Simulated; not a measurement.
# GdOs2 (P6_3/mmc): the equilibrium volume

Aim: the volume at which the pressure of GdOs2 (P6_3/mmc) vanishes. This structure was made by substitution into a known type, so it needn't be the compound's stable form.

Computed with an electronic-structure code (DFT r²SCAN, scalar-relativistic, plane waves, PAW, unless a step's input says otherwise).

1 further run of the same task is left out (set aside as unsound or not needed). Runs told in other sessions of the task aren't counted.

### Step 1. The starting structure

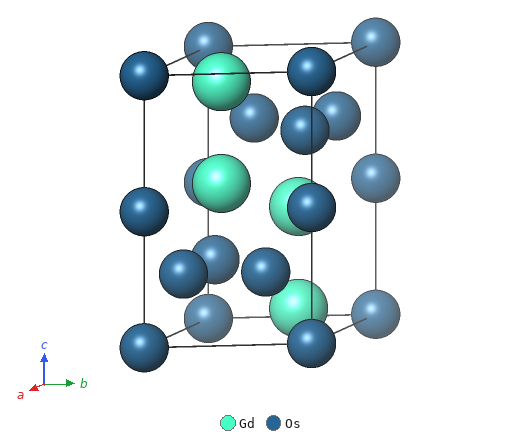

The starting structure, seen slightly off an axis (gadolinium teal, osmium blue). Atoms on the faces are drawn again on the opposite ones.

As a file:

```xyz
12
Lattice="5.3599 0.0000 0.0000 -2.6800 4.6418 0.0000 0.0000 0.0000 8.7906" Properties=species:S:1:pos:R:3 pbc="T T T"
Gd    0.0000    3.0946    0.5526
Gd    2.6800    1.5473    4.9479
Gd    2.6800    1.5473    8.2380
Gd    0.0000    3.0946    3.8427
Os    0.0000    0.0000    0.0000
Os    0.0000    0.0000    4.3953
Os    3.9970    0.7869    2.1976
Os    1.3171    3.8550    6.5929
Os    2.6800    3.0681    2.1976
Os   -1.3171    3.8550    6.5929
Os    1.3629    0.7869    2.1976
Os    0.0000    1.5737    6.5929
```

The moments start at Gd 7.00 μB.

### Step 2. At the starting volume (r²SCAN, 6×6×2 mesh)

Contents of input.yaml:

```yaml
crystal:
  lattice:
    - [5.35993287, 0.0, 0.0]
    - [-2.67996643, 4.64183802, 0.0]
    - [0.0, 0.0, 8.79057724]
  atoms:
    - { symbol: Gd, position: [0.3333333333, 0.6666666667, 0.06286], spin: 7.0 }
    - { symbol: Gd, position: [0.6666666667, 0.3333333333, 0.56286], spin: 7.0 }
    - { symbol: Gd, position: [0.6666666667, 0.3333333333, 0.93714], spin: 7.0 }
    - { symbol: Gd, position: [0.3333333333, 0.6666666667, 0.43714], spin: 7.0 }
    - { symbol: Os, position: [0.0, 0.0, 0.0] }
    - { symbol: Os, position: [0.0, 0.0, 0.5] }
    - { symbol: Os, position: [0.830485, 0.169515, 0.25] }
    - { symbol: Os, position: [0.66097, 0.830485, 0.75] }
    - { symbol: Os, position: [0.830485, 0.66097, 0.25] }
    - { symbol: Os, position: [0.169515, 0.830485, 0.75] }
    - { symbol: Os, position: [0.33903, 0.169515, 0.25] }
    - { symbol: Os, position: [0.169515, 0.33903, 0.75] }
basis:
  ecutwfc: 500
kpoints:
  mp_grid: { grid: [6, 6, 2] }
hamiltonian:
  xc: r2scan
scf:
  occupations: { method: gaussian, width: 0.1 }
  lower_state_search: "off"
output:
  forces: true
  stress: true
  eigenvalues: true
  populations: true
  hubbard: { sites: [{ species: Gd, l: f }] }
magnetization:
  spin_polarized: true
```

Started as:

```sh
$ dft run input.yaml --threads 8 --pin off --max-ram 14336MiB --backend cpu --events-out ev --progress --plain --runs-dir out
```

Log:

```text
Warning: RAYON_NUM_THREADS=8 ignored (pool sized by the plan → 8); use --threads N
Gd: projections on atomic orbitals take those of the free atom [Kr 4d10] 4f7 5s2 5p6 5d1 6s2, of charge +0.00 (hamiltonian.pseudopotentials.projection_atoms); the dataset's partial waves leave at most 2.5e-4 of an orbital's norm unspanned inside its sphere
Engine: dft, aarch64-unknown-linux-gnu
Pseudopotentials: kind: paw
Pseudopotential: Gd, paw, valence charge 18, recommended cutoff 500 eV (meta_gga), Gd.paw
Pseudopotential: Os, paw, valence charge 16, recommended cutoff 500 eV (meta_gga), Os.paw
Functional definition: r2SCAN
  parameter k0 = 0.174
  parameter k1 = 0.065
  parameter a1 = 4.9479
  exchange = r2scan_x(k0 = k0, k1 = k1, a1 = a1)
  correlation = r2scan_c
Crystal: 12 atoms, lattice volume = 218.709 Å³
Basis set: ecut = 500 eV, 5601 PW (Γ), exchange–correlation on 160×160×288 points (64 copies of the dense FFT grid, shifted against one another)
Bands: 137, of which v1, the nominal top of the filled ones, is band 100 counted from 1 (99 counted from 0)
Symmetry: 24 space group operations
Space group: P63/mmc (ITA 194), of the structure as read, at distance tolerance 6.0e-5 Å
Magnetic group: BNS 194.263 (UNI 1493), of the structure as read, at distance tolerance 6.0e-5 Å
k-points: 14 of 72
Non-local potential: Gd, projectors of the file, l = 0: 3, l = 1: 2, l = 2: 2, l = 3: 3
Non-local potential: Os, projectors of the file, l = 0: 3, l = 1: 2, l = 2: 2, l = 3: 1
PAW form: soft (Blöchl's): semilocal exchange-correlation on the pseudo side does not see the compensation charge
PAW frozen core: Gd, regenerated for the run's functional (the file was generated under x = pbe(κ = 0.804, μ = 0.2195149727645171), c = pbe(β = 0.06672455060314922))
PAW frozen core: Os, regenerated for the run's functional (the file was generated under x = pbe(κ = 0.804, μ = 0.2195149727645171), c = pbe(β = 0.06672455060314922))
PAW one-centre angular grid: Gd, 2702 points (default); XC on 224 Gauss nodes
PAW one-centre angular grid: Os, 590 points (default); XC on 160 Gauss nodes
Initial density: superposition of atomic densities (chi_scale 0.1, normalization cell, long waves kept (reshape's long-wave potential 0.00 eV rms))
Starting moments: Σ|m| = 28 μB on 4 of 12 sites
Initial wavefunctions: pseudopotential atomic-orbital guess
Functional: x = r2scan, c = r2scan; τ floored in thin density (d = 2e-4 eV/Å³)
SCF iter   1: F=-128515.793669 eV  HF=-128555.752692 eV  |F-HF|=4.00e1  |Δ(HF+E_count)|=         —  Δρ=1.92e-1 (↑1.92e-1 ↓1.83e-1)  dr2=6.15e1  dr2_τ=2.27e0  dr2_m=6.45e1  M=28.410 μB ∫|m|=29.690 μB  β_m=1.00  ethr=3.10e-3  ⟨swp⟩=5.1  Hψ=12421  notcnv=0  defer=50
preconditioner: auto → Kerker (q_TF=auto, 2.688 Å⁻¹)  [metal: Δε(μ)=0.021 eV  Ē_g=8.641 eV  σ=0.100 eV  W_gap=0.12  n_scr=66 (ndim 8)  ℏωp=28.4 eV  f_vac=0.000  D(μ)=18.18/eV (n_scr^D=232)]
spin=Collinear: Kerker preconditioning applied to the charge; magnetization (m = ρ↑ − ρ↓) channel mixes plain (no charge-response kernel on spin).
SCF iter   2: F=-128561.940888 eV  HF=-128534.335374 eV  |F-HF|=2.76e1  |Δ(HF+E_count)|=    2.14e1  Δρ=6.99e-2 (↑3.12e-2 ↓6.99e-2)  dr2=7.33e0  dr2_τ=5.72e-1  dr2_m=3.96e0  M=27.872 μB ∫|m|=30.445 μB  β_m=1.00  ethr=3.10e-3  ⟨swp⟩=2.9  Hψ=8763  notcnv=0  defer=387  κ⁻¹=1.0e0(r=1)
SCF iter   3: F=-128566.078982 eV  HF=-128541.283323 eV  |F-HF|=2.48e1  |Δ(HF+E_count)|=    6.95e0  Δρ=1.94e-2 (↑1.52e-2 ↓1.94e-2)  dr2=2.37e0  dr2_τ=2.88e-2  dr2_m=7.74e-2  M=27.417 μB ∫|m|=30.619 μB  β_m=1.00  ethr=3.10e-3  ⟨swp⟩=2.6  Hψ=6039  notcnv=0  defer=380  κ⁻¹=3.6e-2(r=2)
SCF iter   4: F=-128567.888791 eV  HF=-128553.441093 eV  |F-HF|=1.44e1  |Δ(HF+E_count)|=    1.22e1  Δρ=6.90e-3 (↑5.75e-3 ↓6.90e-3)  dr2=3.01e-1  dr2_τ=3.45e-2  dr2_m=6.23e-3  M=27.168 μB ∫|m|=30.836 μB  β_m=1.00  ethr=1.18e-3  ⟨swp⟩=2.2  Hψ=7230  notcnv=0  defer=391  κ⁻¹=6.0e-4(r=3)
SCF iter   5: F=-128568.264119 eV  HF=-128560.678616 eV  |F-HF|=7.59e0  |Δ(HF+E_count)|=    7.24e0  Δρ=4.72e-3 (↑4.72e-3 ↓4.45e-3)  dr2=2.35e-1  dr2_τ=7.78e-3  dr2_m=1.03e-2  M=26.980 μB ∫|m|=31.150 μB  β_m=1.00  ethr=1.51e-4  ⟨swp⟩=2.5  Hψ=7207  notcnv=0  defer=413  κ⁻¹=2.0e-4(r=4)
SCF iter   6: F=-128568.689450 eV  HF=-128564.769504 eV  |F-HF|=3.92e0  |Δ(HF+E_count)|=    4.09e0  Δρ=2.96e-3 (↑2.96e-3 ↓2.75e-3)  dr2=5.76e-2  dr2_τ=5.32e-3  dr2_m=7.63e-3  M=26.829 μB ∫|m|=31.396 μB  β_m=1.00  ethr=1.18e-4  ⟨swp⟩=2.2  Hψ=6502  notcnv=0  defer=470  κ⁻¹=2.5e-5(r=5)
SCF iter   7: F=-128568.890401 eV  HF=-128566.898724 eV  |F-HF|=1.99e0  |Δ(HF+E_count)|=    2.13e0  Δρ=2.07e-3 (↑1.79e-3 ↓2.07e-3)  dr2=1.46e-2  dr2_τ=2.86e-3  dr2_m=3.71e-3  M=26.720 μB ∫|m|=31.566 μB  β_m=1.00  ethr=2.88e-5  ⟨swp⟩=2.0  Hψ=6536  notcnv=0  defer=478  κ⁻¹=4.3e-6(r=6)
SCF iter   8: F=-128568.967271 eV  HF=-128567.976213 eV  |F-HF|=9.91e-1  |Δ(HF+E_count)|=    1.08e0  Δρ=1.32e-3 (↑1.32e-3 ↓1.06e-3)  dr2=7.56e-4  dr2_τ=1.29e-3  dr2_m=2.50e-3  M=26.653 μB ∫|m|=31.686 μB  β_m=1.20  ethr=7.28e-6  ⟨swp⟩=2.0  Hψ=6508  notcnv=0  defer=478
Mixer restart at iter 8: flushing history
spin-set hold released at iteration 8 (site moments contracting): the magnetisation degrees of freedom join the quasi-Newton model from the next iteration; the mixer history was flushed
SCF iter   9: F=-128569.010041 eV  HF=-128568.523448 eV  |F-HF|=4.87e-1  |Δ(HF+E_count)|=   5.47e-1  Δρ=6.54e-4 (↑5.56e-4 ↓6.54e-4)  dr2=3.71e-4  dr2_τ=6.34e-4  dr2_m=5.74e-4  M=26.589 μB ∫|m|=31.794 μB  β_m=1.20  ethr=3.78e-7  ⟨swp⟩=3.0  Hψ=7847  notcnv=0  defer=478  κ⁻¹=1.0e0(r=1)
[... 1 line left out ...]
SCF iter  11: F=-128569.041510 eV  HF=-128569.027776 eV  |F-HF|=1.37e-2  |Δ(HF+E_count)|=   1.95e-1  Δρ=1.58e-4 (↑1.58e-4 ↓1.52e-4)  dr2=1.33e-4  dr2_τ=1.79e-5  dr2_m=2.24e-5  M=26.464 μB ∫|m|=31.983 μB  β_m=1.20  ethr=1.08e-7  ⟨swp⟩=3.1  Hψ=8839  notcnv=0  defer=476  κ⁻¹=2.9e-2(r=3)
SCF iter  12: F=-128569.041961 eV  HF=-128569.036088 eV  |F-HF|=5.87e-3  |Δ(HF+E_count)|=   8.31e-3  Δρ=1.39e-4 (↑1.39e-4 ↓1.02e-4)  dr2=1.10e-4  dr2_τ=4.75e-6  dr2_m=9.01e-6  M=26.459 μB ∫|m|=31.994 μB  β_m=1.20  ethr=6.65e-8  ⟨swp⟩=2.0  Hψ=5774  notcnv=0  defer=475  κ⁻¹=4.9e-3(r=4)
SCF iter  13: F=-128569.042144 eV  HF=-128569.039205 eV  |F-HF|=2.94e-3  |Δ(HF+E_count)|=   3.12e-3  Δρ=8.59e-5 (↑8.59e-5 ↓5.37e-5)  dr2=2.51e-5  dr2_τ=2.65e-6  dr2_m=3.81e-6  M=26.459 μB ∫|m|=31.998 μB  β_m=1.20  ethr=5.48e-8  ⟨swp⟩=2.0  Hψ=5882  notcnv=0  defer=475  κ⁻¹=5.7e-4(r=5)
SCF iter  14: F=-128569.042617 eV  HF=-128569.042613 eV  |F-HF|=3.27e-6  |Δ(HF+E_count)|=   3.41e-3  Δρ=4.34e-5 (↑4.34e-5 ↓3.27e-5)  dr2=1.16e-5  dr2_τ=1.42e-7  dr2_m=1.28e-7  M=26.450 μB ∫|m|=32.013 μB  β_m=1.20  ethr=1.26e-8  ⟨swp⟩=3.1  Hψ=6867  notcnv=0  defer=475  κ⁻¹=4.6e-4(r=6)
SCF iter  15: F=-128569.042616 eV  HF=-128569.042550 eV  |F-HF|=6.62e-5  |Δ(HF+E_count)|=   6.31e-5  Δρ=1.22e-5 (↑1.22e-5 ↓1.01e-5)  dr2=5.35e-7  dr2_τ=4.61e-8  dr2_m=5.69e-8  M=26.448 μB ∫|m|=32.017 μB  β_m=1.20  ethr=5.81e-9  ⟨swp⟩=2.0  Hψ=5846  notcnv=0  defer=475  κ⁻¹=8.5e-5(r=7)
SCF iter  16: F=-128569.042620 eV  HF=-128569.042607 eV  |F-HF|=1.31e-5  |Δ(HF+E_count)|=   5.66e-5  Δρ=1.06e-5 (↑1.06e-5 ↓8.29e-6)  dr2=3.36e-7  dr2_τ=1.10e-8  dr2_m=9.84e-9  M=26.449 μB ∫|m|=32.016 μB  β_m=1.20  ethr=2.67e-10  ⟨swp⟩=2.5  Hψ=5972  notcnv=0  defer=475  κ⁻¹=2.4e-5(r=8)
SCF iter  17: F=-128569.042621 eV  HF=-128569.042621 eV  |F-HF|=1.69e-7  |Δ(HF+E_count)|=   1.41e-5  Δρ=6.19e-6 (↑6.19e-6 ↓4.29e-6)  dr2=1.59e-7  dr2_τ=2.21e-9  dr2_m=3.39e-9  M=26.449 μB ∫|m|=32.015 μB  β_m=1.20  ethr=1.68e-10  ⟨swp⟩=2.1  Hψ=6003  notcnv=0  defer=475  κ⁻¹=1.4e-5(r=8)
SCF iter  18: F=-128569.042621 eV  HF=-128569.042621 eV  |F-HF|=7.52e-8  |Δ(HF+E_count)|=   7.84e-8  Δρ=2.89e-6 (↑2.89e-6 ↓2.31e-6)  dr2=4.30e-8  dr2_τ=7.98e-10  dr2_m=9.17e-10  M=26.449 μB ∫|m|=32.015 μB  β_m=1.20  ethr=5.00e-11  ⟨swp⟩=11.4  Hψ=15251  notcnv=0  κ⁻¹=7.5e-6(r=8)
SCF iter  19: F=-128569.042621 eV  HF=-128569.042620 eV  |F-HF|=6.58e-7  |Δ(HF+E_count)|=   7.34e-7  Δρ=1.27e-6 (↑9.10e-7 ↓1.27e-6)  dr2=3.29e-9  dr2_τ=1.08e-9  dr2_m=1.18e-9  M=26.449 μB ∫|m|=32.016 μB  β_m=1.20  ethr=2.15e-11  ⟨swp⟩=4.5  Hψ=12264  notcnv=0  κ⁻¹=3.6e-5(r=8)
SCF iter  20: F=-128569.042621 eV  HF=-128569.042621 eV  |F-HF|=5.53e-8  |Δ(HF+E_count)|=   6.51e-7  Δρ=4.93e-7 (↑4.06e-7 ↓4.93e-7)  dr2=9.78e-10  dr2_τ=3.90e-11  dr2_m=7.03e-11  M=26.449 μB ∫|m|=32.015 μB  ethr=1.64e-12  ⟨swp⟩=4.3  Hψ=10708  notcnv=0
SCF 1 converged in 20 iterations: F = -128569.042621 eV  dr2 = 9.78e-10
this state was not tested for a lower state beside it, because the mixer in use, unlike msr1, does not test its closes by its own steps (another_mixer; see scf.mixing.algorithm and scf.lower_state_search)
SCF converged after 20 iterations
Magnetization: 26.4489 μB (113.2244 up, 86.7756 down)
Absolute magnetization: 32.0163 μB (∫|ρ↑−ρ↓|, with the PAW one-centre terms)
Spin contamination: 1.9938 ħ² per cell (⟨S²⟩ above its minimum at these occupations)
Per-site moments (μB) at R_I (Å): [(7.122744359924881, 1.2963696498186814), (7.122744359924874, 1.2963696498186814), (7.122744359924877, 1.2963696498186819), (7.122744359924872, 1.2963696498186816), (-0.3615939495608478, 1.1149900587254247), (-0.36159394956084984, 1.1149900587254247), (-0.31435266872023954, 1.0865933951219051), (-0.3143526687202399, 1.0865933951219051), (-0.3143526687202396, 1.0865933951219051), (-0.3143526687202395, 1.0865933951219051), (-0.31435266872024004, 1.0865933951219051), (-0.31435266872024026, 1.0865933951219051)]
Free energy (F): -128569.042621 eV
Harris-Foulkes:  -128569.042621 eV  (|F-HF|=5.53e-8)
Internal energy: -128568.981264 eV  (E = F + TS)
E sigma→0 (E₀):  -128569.011943 eV
Entropy (-TS):   -0.061357 eV (-5.113 meV/atom)
Fermi energy:    20.343681 eV
--- Per-component energies (eV) ---
  E_band       = -818.865298
  E_kinetic    = 6124.264683
  E_local      = -14447.875043  (includes V_loc(G=0)·N_el)
  E_nonlocal   = 1125.205500
  E_hartree    = 5966.174943
  E_xc         = -2929.913268
  E_vxc        = -3650.863143  (∫ρ·V_xc dr)
  E_paw        = -98181.446820  (= ΣΔE_a)
  E_vpaw       = -2110.719752  (= ΣTr[D̂ρ^β])
  E_aug_tail   = -0.001201  (compensation charges beyond the density's cutoff)
  E_vtau       = 208.773746  (kinetic-family band-sum trace: ∫τ·v_τ [+ j·A + Jᵃ·Aᵃ] dr)
  E_ewald      = -26223.667257
  E_core_change = -1.722802  (= ΣΔE_core)
  E_smearing   = -0.061357  (= −TS)
  E_closure    = -0.000000  (closes the sum)
  Σ components = -128569.042621   (vs F -128569.042621, Δ=0.00e0)
--- Forces (eV/Å), atoms counted from 1 ---
  atom   1  Gd    -0.00000000     0.00000000     0.32454386
  atom   2  Gd     0.00000000    -0.00000000     0.32454386
  atom   3  Gd     0.00000000    -0.00000000    -0.32454386
  atom   4  Gd    -0.00000000     0.00000000    -0.32454386
  atom   5  Os     0.00000000    -0.00000000    -0.00000000
  atom   6  Os     0.00000000    -0.00000000     0.00000000
  atom   7  Os    -0.43692562     0.25225912     0.00000000
  atom   8  Os    -0.43692562    -0.25225912     0.00000000
  atom   9  Os    -0.00000000    -0.50451824     0.00000000
  atom  10  Os     0.43692562    -0.25225912     0.00000000
  atom  11  Os     0.43692562     0.25225912     0.00000000
  atom  12  Os     0.00000000     0.50451824     0.00000000
  max |Σ_I F_I| component: 1.11e-16 eV/Å
--- Stress (GPa, compression-positive) ---
       -2.523792       0.000000       0.000000
        0.000000      -2.523792       0.000000
        0.000000       0.000000      -0.037855
  P = ⅓ Tr σ = -1.6951 GPa (-16.951 kbar)
--- Band table (eV; the first three rows and the last of 28) ---
  k-point 0 ↑: bands = ["-67.4849", "-67.4771", "-67.4105", "-67.4105", "-67.4105", "-67.4105", "-67.3439", "-67.3359", "-27.0147", "-26.9173", "-26.5787", "-26.3975", "-26.3975", "-26.3715", "-26.3715", "-26.2860", "-26.2834", "-26.2834", "-26.1506", "-26.1304", "-26.1304", "-26.0232", "-26.0232", "-25.9127", "-25.9127", "-25.9085", "-25.8929", "-25.8929", "-25.8844", "-25.8740", "-25.8740", "-25.8209", "-25.8209", "-25.8066", "-25.7834", "-25.7508", "-2.9369", "-2.9369", "-2.9193", "-2.9014", "-2.9014", "-2.8997", "-2.4702", "-2.4612", "-2.4518", "-2.4518", "-2.4058", "-2.4058", "11.3012", "12.7976", "14.0517", "14.2115", "14.7167", "14.7167", "15.1414", "15.1414", "15.4756", "15.4792", "15.6175", "15.6393", "15.6799", "15.6843", "15.6843", "15.7048", "15.7060", "15.7121", "15.7121", "15.7189", "15.7278", "15.7278", "15.7480", "15.7480", "15.7626", "15.8002", "15.8042", "15.8042", "15.8107", "15.8147", "15.8205", "15.8205", "15.8252", "15.8531", "15.8531", "15.8655", "15.8951", "15.8951", "16.0850", "16.3062", "16.3171", "16.3171", "16.5267", "16.5267", "17.1608", "17.1608", "17.2363", "17.4588", "17.4588", "17.8183", "17.8183", "18.6522", "18.8148", "18.8148", "19.7565", "19.7565", "20.0088", "20.1182", "20.1182", "20.3193", "20.3193", "20.3708", "20.3708", "20.5115", "20.5843", "20.5843", "20.6791", "20.7566", "20.8115", "20.9610", "20.9610", "21.0455", "21.0455", "21.2419", "21.6169", "21.6169", "22.4429", "22.4429", "23.3156", "23.3156", "23.8361", "23.8361", "24.0099", "24.0118", "24.3082", "24.3082", "24.4845", "24.7581", "26.1057"]
[... 3 lines left out ...]
--- Löwdin populations: 12 sites ---
  site symbol       q [e]    m [muB]
     0     Gd     18.0539     7.3266
     1     Gd     18.0539     7.3266
     2     Gd     18.0539     7.3266
     3     Gd     18.0539     7.3266
     4     Os     15.7993    -0.4067
     5     Os     15.7993    -0.4067
     6     Os     15.8180    -0.3607
     7     Os     15.8180    -0.3607
     8     Os     15.8180    -0.3607
     9     Os     15.8180    -0.3607
    10     Os     15.8180    -0.3607
    11     Os     15.8180    -0.3607
  spilling = 0.006389 (of n_electrons = 200.000000)
--- Occupation matrices: 4 shells (Löwdin-built; ε = 2.00e-2, provisional) ---
  Gd0 f_4F: site group C3v (3m)
  Gd0 f_4F up     Tr n = 6.9903  λ = 0.998 0.998 0.998 0.999 0.999 0.999 0.999  [7× z3 0.14 (T1 0.43) E(0.57)]
  Gd0 f_4F dn     Tr n = 0.0810  λ = 0.005 0.011 0.011 0.013 0.013 0.013 0.014  [7× z3 0.14 (T1 0.43) E(0.57)]
  Gd1 f_4F: site group C3v (3m)
  Gd1 f_4F up     Tr n = 6.9903  λ = 0.998 0.998 0.998 0.999 0.999 0.999 0.999  [7× z3 0.14 (T1 0.43) E(0.57)]
  Gd1 f_4F dn     Tr n = 0.0810  λ = 0.005 0.011 0.011 0.013 0.013 0.013 0.014  [7× z3 0.14 (T1 0.43) E(0.57)]
  Gd2 f_4F: site group C3v (3m)
  Gd2 f_4F up     Tr n = 6.9903  λ = 0.998 0.998 0.998 0.999 0.999 0.999 0.999  [7× z3 0.14 (T1 0.43) E(0.57)]
  Gd2 f_4F dn     Tr n = 0.0810  λ = 0.005 0.011 0.011 0.013 0.013 0.013 0.014  [7× z3 0.14 (T1 0.43) E(0.57)]
  Gd3 f_4F: site group C3v (3m)
  Gd3 f_4F up     Tr n = 6.9903  λ = 0.998 0.998 0.998 0.999 0.999 0.999 0.999  [7× z3 0.14 (T1 0.43) E(0.57)]
  Gd3 f_4F dn     Tr n = 0.0810  λ = 0.005 0.011 0.011 0.013 0.013 0.013 0.014  [7× z3 0.14 (T1 0.43) E(0.57)]
  Tr n, λ and their labels are of the run-group-symmetrised matrices; stabiliser: 24 of 48 elements of G0×{1,Θ} (closed), max defect 4.4e-15 at τ = 4.2e-3
```

Run time: 36 s. Hardware: 8 threads of Arm Neoverse V2, shared host; peak memory 2.5 GiB.

In short: volume 18.226 Å³/atom, pressure -1.70 GPa, metallic, spin moments in the atoms' spheres Gd 7.12; Os -0.36, -0.31 μB.

(Continued in part 2 of 2.)
